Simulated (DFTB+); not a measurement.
## Energy and gradient calculation of CH$_{4}$O$_{2}$S

- system: CH$_{4}$O$_{2}$S, SMILES OC(O)S
- method: DFTB2, R-SCC (DFTB+ 25.1)

The geometry comes from this level: GFN2-xTB.

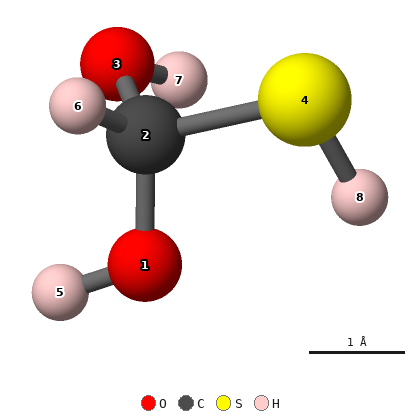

Fig. 1: The input geometry (ball-and-stick view, seen at a tilt; atoms are numbered from 1 in the order of the input).

**Input (dftb_in.hsd)**
```
Geometry {
  TypeNames {
    "O" "C" "S" "H"
  }
  TypesAndCoordinates [Angstrom] {
    1 -0.849040 0.168080 -0.823750
    2 -0.086870 0.295280 0.328350
    1 1.182680 0.758980 0.086180
    3 -0.097550 -1.372560 1.108570
    4 -1.000290 1.034500 -1.221360
    4 -0.529090 0.981760 1.061290
    4 1.656010 0.148470 -0.496090
    4 -0.275850 -2.014510 -0.043190
  }
}

Hamiltonian = DFTB {
  SCC = Yes
  SlaterKosterFiles = Type2FileNames {
    Prefix = "slakos/"
    Separator = ""
    Suffix = ".spl"
    LowerCaseTypeName = Yes
  }
  MaxAngularMomentum {
    O = "p"
    C = "p"
    S = "d"
    H = "s"
  }
  SCCTolerance = 0.001
}

Analysis {
  PrintForces = Yes
}

Options {
  WriteResultsTag = Yes
}

InputVersion = 25.1
```

Launched with:
```bash
dftb+ > dftb.out
```

**What the program printed**
```
|  DFTB+ development version (commit: a23bfb2)

Reading input file 'dftb_in.hsd'
Parser version: 14

--------------------------------------------------------------------------------
Reading SK-files:
./slakos/oo.spl
./slakos/oc.spl
./slakos/os.spl
./slakos/oh.spl
./slakos/cc.spl
./slakos/cs.spl
./slakos/ch.spl
./slakos/ss.spl
./slakos/sh.spl
./slakos/hh.spl
Done.

Processed input in HSD format written to 'dftb_pin.hsd'

Starting initialization...
--------------------------------------------------------------------------------
OpenMP threads:              1
Chosen random seed:          1586101601
Current stacksize:           unlimited
Mode:                        Static calculation
Self consistent charges:     Yes
SCC-tolerance:                 0.100000E-02
Max. scc iterations:                    100
Shell resolved Hubbard:      No
Spin polarisation:           No
Nr. of up electrons:            13.000000
Nr. of down electrons:          13.000000
Periodic boundaries:         No
Electronic solver:           Relatively robust
Mixer:                       Broyden mixer
Mixing parameter:                  0.200000
Nr. of chrg. vec. in memory:            100
Max. SCC-cycles:                        100
Electronic temperature:              0.100000E-07 H      0.272114E-06 eV
Initial charges:             Set automatically (system chrg:   0.000E+00)
Included shells:             O:  s, p
                             C:  s, p
                             S:  s, p, d
                             H:  s
Extra options:
                             Mulliken analysis
                             Force calculation
Force type                   original

--------------------------------------------------------------------------------

***  Geometry step: 0

 iSCC Total electronic   Diff electronic      SCC error
    1   -0.12485135E+02    0.00000000E+00    0.63948094E+00
    2   -0.12494197E+02   -0.12485135E+02    0.45355861E+00
    3   -0.12503653E+02   -0.90622731E-02    0.25507132E-01
    4   -0.12503723E+02   -0.94561313E-02    0.96976307E-02
    5   -0.12503727E+02   -0.69935747E-04    0.22698311E-02
    6   -0.12503728E+02   -0.35194612E-05    0.35090481E-03

Total Energy:                      -12.2676401382 H         -333.8195 eV
Extrapolated to 0K:                -12.2676401382 H         -333.8195 eV
Total Mermin free energy:          -12.2676401382 H         -333.8195 eV
Force related energy:              -12.2676401382 H         -333.8195 eV

--------------------------------------------------------------------------------
--------------------------------------------------------------------------------
SCC                                    +       0.00 ( 71.3%)       0.01 ( 84.6%)
--------------------------------------------------------------------------------
Missing                                +       0.00 ( 28.7%)       0.00 ( 15.4%)
Total                                  =       0.01 (100.0%)       0.01 (100.0%)
--------------------------------------------------------------------------------
```

**File detailed.out**
```
Fermi distribution function

Calculation with static geometry

********************************************************************************
 iSCC Total electronic   Diff electronic      SCC error
    6   -0.12503728E+02   -0.35194612E-05    0.35090481E-03
********************************************************************************

 Total charge:    -0.00000000

 Atomic gross charges (e)
 Atom           Charge
    1      -0.45416951
    2       0.43520489
    3      -0.43909466
    4      -0.29522737
    5       0.30281961
    6       0.00732359
    7       0.30315032
    8       0.13999313

Nr. of electrons (up):     26.00000000
Atom populations (up)
 Atom       Population
    1       6.45416951
    2       3.56479511
    3       6.43909466
    4       6.29522737
    5       0.69718039
    6       0.99267641
    7       0.69684968
    8       0.86000687

l-shell populations (up)
 Atom Sh.   l       Population
    1   1   0       1.71529699
    1   2   1       4.73887252
    2   1   0       1.12105718
    2   2   1       2.44373793
    3   1   0       1.71454004
    3   2   1       4.72455463
    4   1   0       1.80548540
    4   2   1       4.47352905
    4   3   2       0.01621292
    5   1   0       0.69718039
    6   1   0       0.99267641
    7   1   0       0.69684968
    8   1   0       0.86000687

Orbital populations (up)
 Atom Sh.   l   m       Population  Label
    1   1   0   0       1.71529699  s
    1   2   1  -1       1.53723260  p_y
    1   2   1   0       1.43459256  p_z
    1   2   1   1       1.76704735  p_x
    2   1   0   0       1.12105718  s
    2   2   1  -1       0.85750984  p_y
    2   2   1   0       0.81695829  p_z
    2   2   1   1       0.76926980  p_x
    3   1   0   0       1.71454004  s
    3   2   1  -1       1.69190866  p_y
    3   2   1   0       1.72780466  p_z
    3   2   1   1       1.30484130  p_x
    4   1   0   0       1.80548540  s
    4   2   1  -1       1.12028394  p_y
    4   2   1   0       1.37643371  p_z
    4   2   1   1       1.97681139  p_x
    4   3   2  -2       0.01608008  d_xy
    4   3   2  -1      -0.00335586  d_yz
    4   3   2   0      -0.00127458  d_z2
    4   3   2   1       0.00869457  d_xz
    4   3   2   2      -0.00393128  d_x2-y2
    5   1   0   0       0.69718039  s
    6   1   0   0       0.99267641  s
    7   1   0   0       0.69684968  s
    8   1   0   0       0.86000687  s

Fermi level:                        -0.1291452250 H           -3.5142 eV
Band energy:                       -11.6825581933 H         -317.8986 eV
TS:                                  0.0000000000 H            0.0000 eV
Band free energy (E-TS):           -11.6825581933 H         -317.8986 eV
Extrapolated E(0K):                -11.6825581933 H         -317.8986 eV
Input / Output electrons (q):     26.0000000000     26.0000000000

Energy H0:                         -12.5368979415 H         -341.1464 eV
Energy SCC:                          0.0331699574 H            0.9026 eV
Total Electronic energy:           -12.5037279841 H         -340.2437 eV
Repulsive energy:                    0.2360878458 H            6.4243 eV
Total energy:                      -12.2676401382 H         -333.8195 eV
Extrapolated to 0:                 -12.2676401382 H         -333.8195 eV
Total Mermin free energy:          -12.2676401382 H         -333.8195 eV
Force related energy:              -12.2676401382 H         -333.8195 eV

Non-constrained calculation

SCC converged

Total Forces
    1     -0.012689136415     -0.007813478184     -0.024950940837
    2     -0.008914587662     -0.007776213308      0.024156326253
    3      0.025218118053      0.014567387146     -0.003007287258
    4      0.006322712340     -0.008177262607      0.016892040019
    5     -0.001497925118      0.013134174390     -0.005076977748
    6     -0.011789780200      0.013707495928      0.009062665891
    7      0.004811001108     -0.007030744357     -0.007854289475
    8     -0.001460402107     -0.010611359007     -0.009221536845

Maximal derivative component:        0.252181E-01 au

Dipole moment:    0.02629245    0.39225376   -0.69280224 au
Dipole moment:    0.06682875    0.99700970   -1.76092779 Debye
```

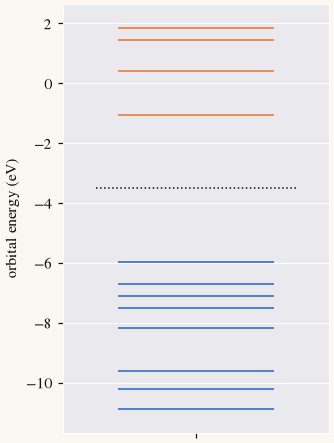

Fig. 2: Orbital energies near the frontier; the dotted line parts filled from empty levels, and levels within 0.02 eV of each other stand side by side. Highest filled −5.99 eV, lowest empty −1.04 eV, 4.95 eV apart.

**Results in brief**

```tsv
quantity	value
outcome	converged
total energy	−12.267640 hartree
basis functions	25
largest force	1.506 eV/Å
HOMO	−5.99 eV
LUMO	−1.04 eV
dipole moment	2.02 D
hardware	1 thread of Intel Xeon @ 2.50GHz (Skylake/Cascade Lake), 32 GiB of memory available, shared host
peak memory	0.07 GiB
```

Settings chosen away from the usual ones: scf_conv. These settings are looser than, or depart from, a standard set-up, so the numbers are not reference values for this system.

Timing: the DFTB+ run behind this (8 atoms in its input) needed 0.12 s of wall time on one thread of Intel Xeon Platinum 8259CL (Skylake/Cascade Lake). The machine was shared with other jobs, which can slow a run.
